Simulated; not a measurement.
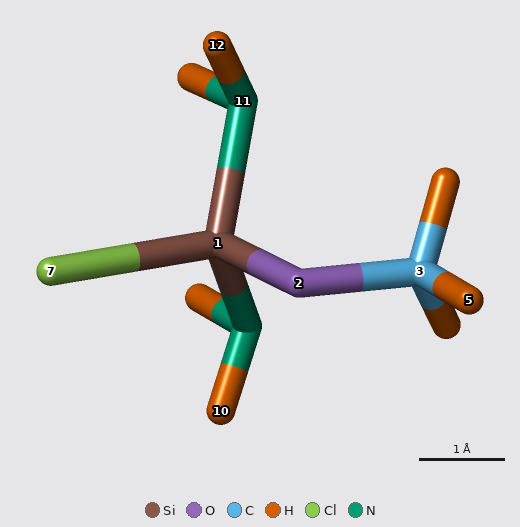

Fig. 1: The structure as given in the input (stick view, seen at a tilt; atoms are numbered from 1 in the order of the input). Bond lengths as drawn: Cl–Si 2.16 Å, C–H 1.11 to 1.12 Å, C–O 1.48 Å, H–N 1.06 Å, N–Si 1.77 Å and O–Si 1.72 Å.

## Molecular dynamics of CH7ClN2OSi (part 1 of 5)

The run: molecular dynamics of CH7ClN2OSi. Method and program: RKS PBE/STO-3G.

It belongs to a series of runs on one base structure; here: dynamics from the start. Figures and captions count atoms from 1; the log counts them from 0 in places.

## The input
```yaml
crystal:
  periodic: [false, false, false]
  atoms:
    - { symbol: Si, position_ang: [-0.160379, -0.103625, 0.050668] }
    - { symbol: O, position_ang: [0.174074, -0.245545, 1.730805] }
    - { symbol: C, position_ang: [-1.100773, -0.261132, 2.481078] }
    - { symbol: H, position_ang: [-1.748637, -1.13733, 2.228485] }
    - { symbol: H, position_ang: [-0.831656, -0.330695, 3.559553] }
    - { symbol: H, position_ang: [-1.710492, 0.66486, 2.334098] }
    - { symbol: Cl, position_ang: [1.847368, -0.088081, -0.739067] }
    - { symbol: "N", position_ang: [-1.069736, 1.369413, -0.316] }
    - { symbol: H, position_ang: [-1.303159, 1.422815, -1.347621] }
    - { symbol: H, position_ang: [-0.473069, 2.226767, -0.143605] }
    - { symbol: "N", position_ang: [-1.144324, -1.451183, -0.543698] }
    - { symbol: H, position_ang: [-0.602485, -2.358398, -0.468294] }
    - { symbol: H, position_ang: [-1.325532, -1.351865, -1.583001] }
basis:
  gaussian: { orbitals: STO-3G }
hamiltonian:
  xc: pbe
md:
  timestep: 0.5
  n_steps: 300
  ensemble: nvt_nose_hoover
  temperature: 500.0
  initial_velocities: maxwell_boltzmann
  seed: 683654
  nose_hoover: { tau: 100.0, chain_length: 1 }
  temperature_schedule:
    - { n_steps: 75, end_temperature: 500.0 }
    - { n_steps: 225, end_temperature: 125.0 }
```

Machine: 1 thread of Intel Xeon (Granite Rapids), 192 GiB of memory available, shared host.

Launched with:
```bash
dft run input.yaml --threads 1 --pin off --max-ram 2048MiB --backend cpu --events-out ev --progress --plain --runs-dir out
```

## Output
```
Engine: dft, x86_64-unknown-linux-gnu
Functional definition: PBE
  parameter kappa = 0.804
  parameter beta = 0.06672455060314922
  exchange = pbe_x(kappa = kappa, mu = beta*pi^2/3)
  correlation = pbe_c(beta = beta)
632 factors; integrals over basis functions are off by at most 1.1e-5 eV
mean field evaluation 1: about -26250.5062 eV, gradient 3.7e1 eV
mean field evaluation 2: about -26244.4952 eV, gradient 5.9e1 eV
mean field evaluation 4: about -26255.3342 eV, gradient 2.1e0 eV
mean field evaluation 8: about -26255.2448 eV, gradient 4.9e-2 eV
mean field -26255.24477859 eV, -964.8624491692 hartree, gradient 6.2e-5 eV, S^2 0.000000; 0 other end points of the search recorded, 0 dependent functions left out
the calculation of the forces begins
reference -26255.24480716 eV, -964.8624502191 hartree; 33, 33 occupied and 12, 12 virtual orbitals, 632 factors
md step     0: t =     0.00 fs  T =   500.0 K (target 500.0 K)  F+E_penalty+E_count = -26255.24477859 eV  E_kin = 0.710930 eV  conserved = -26254.53384860 eV  (24 SCF iters)
these checks for a lower state are left out or cut short: starts, cluster_reference, orbital_swaps, neighbouring_geometries, increment
632 factors; integrals over basis functions are off by at most 1.1e-5 eV
mean field evaluation 16: about -26255.3363 eV, gradient 7.7e-1 eV
mean field -26255.22954358 eV, -964.8618892929 hartree, gradient 1.0e-5 eV, S^2 0.000000; 0 other end points of the search recorded, 0 dependent functions left out
the calculation of the forces begins
reference -26255.22957215 eV, -964.8618903425 hartree; 33, 33 occupied and 12, 12 virtual orbitals, 632 factors
md step     1: t =     0.50 fs  T =   489.5 K (target 500.0 K)  F+E_penalty+E_count = -26255.22954358 eV  E_kin = 0.695970 eV  conserved = -26254.53357411 eV  (28 SCF iters)
[... from here on the SCF iterations and repeated set-up lines of each step are left out, up to the last step ...]
md step     2: t =     1.00 fs  T =   460.8 K (target 500.0 K)  F+E_penalty+E_count = -26255.18815146 eV  E_kin = 0.655252 eV  conserved = -26254.53290061 eV  (27 SCF iters)
md step     3: t =     1.50 fs  T =   421.3 K (target 500.0 K)  F+E_penalty+E_count = -26255.13109987 eV  E_kin = 0.599032 eV  conserved = -26254.53207215 eV  (27 SCF iters)
md step     4: t =     2.00 fs  T =   379.8 K (target 500.0 K)  F+E_penalty+E_count = -26255.07137633 eV  E_kin = 0.540035 eV  conserved = -26254.53135377 eV  (27 SCF iters)
md step     5: t =     2.50 fs  T =   344.2 K (target 500.0 K)  F+E_penalty+E_count = -26255.02029308 eV  E_kin = 0.489372 eV  conserved = -26254.53094619 eV  (27 SCF iters)
md step     6: t =     3.00 fs  T =   318.9 K (target 500.0 K)  F+E_penalty+E_count = -26254.98431320 eV  E_kin = 0.453430 eV  conserved = -26254.53092688 eV  (28 SCF iters)
md step     7: t =     3.50 fs  T =   304.3 K (target 500.0 K)  F+E_penalty+E_count = -26254.96380572 eV  E_kin = 0.432639 eV  conserved = -26254.53123641 eV  (28 SCF iters)
md step     8: t =     4.00 fs  T =   297.0 K (target 500.0 K)  F+E_penalty+E_count = -26254.95395161 eV  E_kin = 0.422340 eV  conserved = -26254.53171481 eV  (28 SCF iters)
md step     9: t =     4.50 fs  T =   292.0 K (target 500.0 K)  F+E_penalty+E_count = -26254.94726482 eV  E_kin = 0.415250 eV  conserved = -26254.53215944 eV  (28 SCF iters)
md step    10: t =     5.00 fs  T =   284.6 K (target 500.0 K)  F+E_penalty+E_count = -26254.93680311 eV  E_kin = 0.404608 eV  conserved = -26254.53238820 eV  (28 SCF iters)
md step    11: t =     5.50 fs  T =   272.2 K (target 500.0 K)  F+E_penalty+E_count = -26254.91908293 eV  E_kin = 0.387044 eV  conserved = -26254.53228806 eV  (28 SCF iters)
md step    12: t =     6.00 fs  T =   256.2 K (target 500.0 K)  F+E_penalty+E_count = -26254.89580233 eV  E_kin = 0.364240 eV  conserved = -26254.53187308 eV  (28 SCF iters)
md step    13: t =     6.50 fs  T =   240.9 K (target 500.0 K)  F+E_penalty+E_count = -26254.87352061 eV  E_kin = 0.342582 eV  conserved = -26254.53131527 eV  (27 SCF iters)
md step    14: t =     7.00 fs  T =   232.4 K (target 500.0 K)  F+E_penalty+E_count = -26254.86093967 eV  E_kin = 0.330498 eV  conserved = -26254.53089047 eV  (28 SCF iters)
md step    15: t =     7.50 fs  T =   235.1 K (target 500.0 K)  F+E_penalty+E_count = -26254.86464589 eV  E_kin = 0.334334 eV  conserved = -26254.53084121 eV  (28 SCF iters)
md step    16: t =     8.00 fs  T =   249.5 K (target 500.0 K)  F+E_penalty+E_count = -26254.88541650 eV  E_kin = 0.354805 eV  conserved = -26254.53123291 eV  (28 SCF iters)
md step    17: t =     8.50 fs  T =   271.5 K (target 500.0 K)  F+E_penalty+E_count = -26254.91723725 eV  E_kin = 0.386054 eV  conserved = -26254.53191203 eV  (24 SCF iters)
md step    18: t =     9.00 fs  T =   293.9 K (target 500.0 K)  F+E_penalty+E_count = -26254.94960475 eV  E_kin = 0.417856 eV  conserved = -26254.53260497 eV  (28 SCF iters)
md step    19: t =     9.50 fs  T =   309.2 K (target 500.0 K)  F+E_penalty+E_count = -26254.97169806 eV  E_kin = 0.439636 eV  conserved = -26254.53306179 eV  (28 SCF iters)
md step    20: t =    10.00 fs  T =   312.5 K (target 500.0 K)  F+E_penalty+E_count = -26254.97626327 eV  E_kin = 0.444267 eV  conserved = -26254.53315308 eV  (28 SCF iters)
md step    21: t =    10.50 fs  T =   302.5 K (target 500.0 K)  F+E_penalty+E_count = -26254.96172367 eV  E_kin = 0.430163 eV  conserved = -26254.53288053 eV  (28 SCF iters)
md step    22: t =    11.00 fs  T =   282.3 K (target 500.0 K)  F+E_penalty+E_count = -26254.93222356 eV  E_kin = 0.401361 eV  conserved = -26254.53234593 eV  (28 SCF iters)
md step    23: t =    11.50 fs  T =   257.4 K (target 500.0 K)  F+E_penalty+E_count = -26254.89604616 eV  E_kin = 0.365976 eV  conserved = -26254.53171302 eV  (28 SCF iters)
md step    24: t =    12.00 fs  T =   234.7 K (target 500.0 K)  F+E_penalty+E_count = -26254.86302538 eV  E_kin = 0.333651 eV  conserved = -26254.53117036 eV  (28 SCF iters)
md step    25: t =    12.50 fs  T =   219.9 K (target 500.0 K)  F+E_penalty+E_count = -26254.84157297 eV  E_kin = 0.312634 eV  conserved = -26254.53088500 eV  (28 SCF iters)
md step    26: t =    13.00 fs  T =   216.1 K (target 500.0 K)  F+E_penalty+E_count = -26254.83608851 eV  E_kin = 0.307246 eV  conserved = -26254.53094218 eV  (27 SCF iters)
md step    27: t =    13.50 fs  T =   222.7 K (target 500.0 K)  F+E_penalty+E_count = -26254.84568563 eV  E_kin = 0.316651 eV  conserved = -26254.53129746 eV  (28 SCF iters)
md step    28: t =    14.00 fs  T =   236.0 K (target 500.0 K)  F+E_penalty+E_count = -26254.86492315 eV  E_kin = 0.335583 eV  conserved = -26254.53178209 eV  (27 SCF iters)
md step    29: t =    14.50 fs  T =   251.0 K (target 500.0 K)  F+E_penalty+E_count = -26254.88641848 eV  E_kin = 0.356885 eV  conserved = -26254.53217444 eV  (28 SCF iters)
md step    30: t =    15.00 fs  T =   263.6 K (target 500.0 K)  F+E_penalty+E_count = -26254.90424239 eV  E_kin = 0.374797 eV  conserved = -26254.53230619 eV  (28 SCF iters)
md step    31: t =    15.50 fs  T =   272.5 K (target 500.0 K)  F+E_penalty+E_count = -26254.91646771 eV  E_kin = 0.387417 eV  conserved = -26254.53215041 eV  (28 SCF iters)
md step    32: t =    16.00 fs  T =   279.3 K (target 500.0 K)  F+E_penalty+E_count = -26254.92554143 eV  E_kin = 0.397057 eV  conserved = -26254.53183775 eV  (28 SCF iters)
md step    33: t =    16.50 fs  T =   287.2 K (target 500.0 K)  F+E_penalty+E_count = -26254.93627620 eV  E_kin = 0.408324 eV  conserved = -26254.53157472 eV  (27 SCF iters)
md step    34: t =    17.00 fs  T =   299.0 K (target 500.0 K)  F+E_penalty+E_count = -26254.95269430 eV  E_kin = 0.425087 eV  conserved = -26254.53151765 eV  (28 SCF iters)
md step    35: t =    17.50 fs  T =   315.2 K (target 500.0 K)  F+E_penalty+E_count = -26254.97561010 eV  E_kin = 0.448134 eV  conserved = -26254.53169735 eV  (26 SCF iters)
md step    36: t =    18.00 fs  T =   333.8 K (target 500.0 K)  F+E_penalty+E_count = -26255.00208857 eV  E_kin = 0.474604 eV  conserved = -26254.53204218 eV  (28 SCF iters)
md step    37: t =    18.50 fs  T =   351.0 K (target 500.0 K)  F+E_penalty+E_count = -26255.02652474 eV  E_kin = 0.499006 eV  conserved = -26254.53243942 eV  (28 SCF iters)
md step    38: t =    19.00 fs  T =   362.2 K (target 500.0 K)  F+E_penalty+E_count = -26255.04244408 eV  E_kin = 0.514974 eV  conserved = -26254.53277715 eV  (28 SCF iters)
md step    39: t =    19.50 fs  T =   363.7 K (target 500.0 K)  F+E_penalty+E_count = -26255.04436119 eV  E_kin = 0.517112 eV  conserved = -26254.53295557 eV  (27 SCF iters)
md step    40: t =    20.00 fs  T =   353.5 K (target 500.0 K)  F+E_penalty+E_count = -26255.02939705 eV  E_kin = 0.502600 eV  conserved = -26254.53290508 eV  (27 SCF iters)
md step    41: t =    20.50 fs  T =   332.1 K (target 500.0 K)  F+E_penalty+E_count = -26254.99835771 eV  E_kin = 0.472247 eV  conserved = -26254.53261095 eV  (27 SCF iters)
md step    42: t =    21.00 fs  T =   302.9 K (target 500.0 K)  F+E_penalty+E_count = -26254.95593152 eV  E_kin = 0.430674 eV  conserved = -26254.53212791 eV  (28 SCF iters)
md step    43: t =    21.50 fs  T =   271.1 K (target 500.0 K)  F+E_penalty+E_count = -26254.90978391 eV  E_kin = 0.385419 eV  conserved = -26254.53157737 eV  (28 SCF iters)
md step    44: t =    22.00 fs  T =   242.6 K (target 500.0 K)  F+E_penalty+E_count = -26254.86860275 eV  E_kin = 0.345007 eV  conserved = -26254.53112333 eV  (28 SCF iters)
md step    45: t =    22.50 fs  T =   222.6 K (target 500.0 K)  F+E_penalty+E_count = -26254.83953522 eV  E_kin = 0.316444 eV  conserved = -26254.53091246 eV  (28 SCF iters)
md step    46: t =    23.00 fs  T =   213.1 K (target 500.0 K)  F+E_penalty+E_count = -26254.82593358 eV  E_kin = 0.303036 eV  conserved = -26254.53100268 eV  (29 SCF iters)
md step    47: t =    23.50 fs  T =   213.5 K (target 500.0 K)  F+E_penalty+E_count = -26254.82649615 eV  E_kin = 0.303566 eV  conserved = -26254.53132172 eV  (29 SCF iters)
md step    48: t =    24.00 fs  T =   220.4 K (target 500.0 K)  F+E_penalty+E_count = -26254.83638774 eV  E_kin = 0.313382 eV  conserved = -26254.53169735 eV  (29 SCF iters)
md step    49: t =    24.50 fs  T =   229.9 K (target 500.0 K)  F+E_penalty+E_count = -26254.84982618 eV  E_kin = 0.326877 eV  conserved = -26254.53196203 eV  (29 SCF iters)
md step    50: t =    25.00 fs  T =   239.1 K (target 500.0 K)  F+E_penalty+E_count = -26254.86263380 eV  E_kin = 0.339942 eV  conserved = -26254.53204721 eV  (28 SCF iters)
md step    51: t =    25.50 fs  T =   246.9 K (target 500.0 K)  F+E_penalty+E_count = -26254.87331212 eV  E_kin = 0.351023 eV  conserved = -26254.53200877 eV  (28 SCF iters)
md step    52: t =    26.00 fs  T =   253.5 K (target 500.0 K)  F+E_penalty+E_count = -26254.88228799 eV  E_kin = 0.360437 eV  conserved = -26254.53195510 eV  (28 SCF iters)
md step    53: t =    26.50 fs  T =   259.5 K (target 500.0 K)  F+E_penalty+E_count = -26254.89036134 eV  E_kin = 0.368921 eV  conserved = -26254.53194637 eV  (28 SCF iters)
md step    54: t =    27.00 fs  T =   265.0 K (target 500.0 K)  F+E_penalty+E_count = -26254.89778558 eV  E_kin = 0.376748 eV  conserved = -26254.53196430 eV  (27 SCF iters)
md step    55: t =    27.50 fs  T =   269.9 K (target 500.0 K)  F+E_penalty+E_count = -26254.90443321 eV  E_kin = 0.383826 eV  conserved = -26254.53197263 eV  (27 SCF iters)
md step    56: t =    28.00 fs  T =   274.3 K (target 500.0 K)  F+E_penalty+E_count = -26254.91023129 eV  E_kin = 0.390067 eV  conserved = -26254.53198374 eV  (28 SCF iters)
md step    57: t =    28.50 fs  T =   277.9 K (target 500.0 K)  F+E_penalty+E_count = -26254.91495092 eV  E_kin = 0.395191 eV  conserved = -26254.53205006 eV  (28 SCF iters)
md step    58: t =    29.00 fs  T =   280.0 K (target 500.0 K)  F+E_penalty+E_count = -26254.91749106 eV  E_kin = 0.398073 eV  conserved = -26254.53219136 eV  (28 SCF iters)
md step    59: t =    29.50 fs  T =   278.9 K (target 500.0 K)  F+E_penalty+E_count = -26254.91564014 eV  E_kin = 0.396555 eV  conserved = -26254.53235255 eV  (28 SCF iters)
md step    60: t =    30.00 fs  T =   273.1 K (target 500.0 K)  F+E_penalty+E_count = -26254.90691885 eV  E_kin = 0.388250 eV  conserved = -26254.53243192 eV  (27 SCF iters)
md step    61: t =    30.50 fs  T =   261.6 K (target 500.0 K)  F+E_penalty+E_count = -26254.89010244 eV  E_kin = 0.372005 eV  conserved = -26254.53234958 eV  (28 SCF iters)
md step    62: t =    31.00 fs  T =   245.5 K (target 500.0 K)  F+E_penalty+E_count = -26254.86644476 eV  E_kin = 0.349075 eV  conserved = -26254.53209406 eV  (28 SCF iters)
md step    63: t =    31.50 fs  T =   227.4 K (target 500.0 K)  F+E_penalty+E_count = -26254.83986153 eV  E_kin = 0.323302 eV  conserved = -26254.53173339 eV  (28 SCF iters)
md step    64: t =    32.00 fs  T =   211.1 K (target 500.0 K)  F+E_penalty+E_count = -26254.81589682 eV  E_kin = 0.300106 eV  conserved = -26254.53138887 eV  (27 SCF iters)
md step    65: t =    32.50 fs  T =   200.2 K (target 500.0 K)  F+E_penalty+E_count = -26254.79985658 eV  E_kin = 0.284674 eV  conserved = -26254.53118755 eV  (28 SCF iters)
md step    66: t =    33.00 fs  T =   197.0 K (target 500.0 K)  F+E_penalty+E_count = -26254.79489148 eV  E_kin = 0.280103 eV  conserved = -26254.53119541 eV  (27 SCF iters)
md step    67: t =    33.50 fs  T =   201.4 K (target 500.0 K)  F+E_penalty+E_count = -26254.80099281 eV  E_kin = 0.286430 eV  conserved = -26254.53138059 eV  (27 SCF iters)
md step    68: t =    34.00 fs  T =   211.7 K (target 500.0 K)  F+E_penalty+E_count = -26254.81543701 eV  E_kin = 0.301050 eV  conserved = -26254.53164012 eV  (28 SCF iters)
md step    69: t =    34.50 fs  T =   225.1 K (target 500.0 K)  F+E_penalty+E_count = -26254.83427396 eV  E_kin = 0.320118 eV  conserved = -26254.53187907 eV  (28 SCF iters)
md step    70: t =    35.00 fs  T =   239.0 K (target 500.0 K)  F+E_penalty+E_count = -26254.85372991 eV  E_kin = 0.339894 eV  conserved = -26254.53206577 eV  (27 SCF iters)
md step    71: t =    35.50 fs  T =   251.3 K (target 500.0 K)  F+E_penalty+E_count = -26254.87073589 eV  E_kin = 0.357298 eV  conserved = -26254.53221406 eV  (28 SCF iters)
md step    72: t =    36.00 fs  T =   260.2 K (target 500.0 K)  F+E_penalty+E_count = -26254.88286086 eV  E_kin = 0.369903 eV  conserved = -26254.53231144 eV  (26 SCF iters)
md step    73: t =    36.50 fs  T =   264.6 K (target 500.0 K)  F+E_penalty+E_count = -26254.88853988 eV  E_kin = 0.376188 eV  conserved = -26254.53230775 eV  (27 SCF iters)
md step    74: t =    37.00 fs  T =   264.6 K (target 500.0 K)  F+E_penalty+E_count = -26254.88778187 eV  E_kin = 0.376178 eV  conserved = -26254.53217463 eV  (25 SCF iters)
md step    75: t =    37.50 fs  T =   261.5 K (target 500.0 K)  F+E_penalty+E_count = -26254.88253969 eV  E_kin = 0.371769 eV  conserved = -26254.53196249 eV  (26 SCF iters)
md step    76: t =    38.00 fs  T =   257.4 K (target 499.2 K)  F+E_penalty+E_count = -26254.87592224 eV  E_kin = 0.365947 eV  conserved = -26254.53178859 eV  (27 SCF iters)
md step    77: t =    38.50 fs  T =   254.0 K (target 497.5 K)  F+E_penalty+E_count = -26254.87047230 eV  E_kin = 0.361155 eV  conserved = -26254.53175136 eV  (27 SCF iters)
md step    78: t =    39.00 fs  T =   251.7 K (target 495.8 K)  F+E_penalty+E_count = -26254.86671364 eV  E_kin = 0.357912 eV  conserved = -26254.53185919 eV  (27 SCF iters)
md step    79: t =    39.50 fs  T =   249.4 K (target 494.2 K)  F+E_penalty+E_count = -26254.86300561 eV  E_kin = 0.354656 eV  conserved = -26254.53203305 eV  (27 SCF iters)
md step    80: t =    40.00 fs  T =   245.4 K (target 492.5 K)  F+E_penalty+E_count = -26254.85671660 eV  E_kin = 0.348862 eV  conserved = -26254.53216454 eV  (26 SCF iters)
md step    81: t =    40.50 fs  T =   238.2 K (target 490.8 K)  F+E_penalty+E_count = -26254.84586936 eV  E_kin = 0.338625 eV  conserved = -26254.53217615 eV  (27 SCF iters)
md step    82: t =    41.00 fs  T =   227.8 K (target 489.2 K)  F+E_penalty+E_count = -26254.83034156 eV  E_kin = 0.323831 eV  conserved = -26254.53204932 eV  (27 SCF iters)
md step    83: t =    41.50 fs  T =   215.6 K (target 487.5 K)  F+E_penalty+E_count = -26254.81218778 eV  E_kin = 0.306495 eV  conserved = -26254.53181766 eV  (26 SCF iters)
md step    84: t =    42.00 fs  T =   204.1 K (target 485.8 K)  F+E_penalty+E_count = -26254.79512819 eV  E_kin = 0.290265 eV  conserved = -26254.53155071 eV  (27 SCF iters)
md step    85: t =    42.50 fs  T =   196.5 K (target 484.2 K)  F+E_penalty+E_count = -26254.78344401 eV  E_kin = 0.279342 eV  conserved = -26254.53133618 eV  (27 SCF iters)
```

Cost: the PBE/STO-3G dynamics run behind this (13 atoms in its input) took 8.7 min of wall time on one thread of Intel Xeon 6975P-C (Granite Rapids). The machine was shared, so the time is rough. The program was a development build.
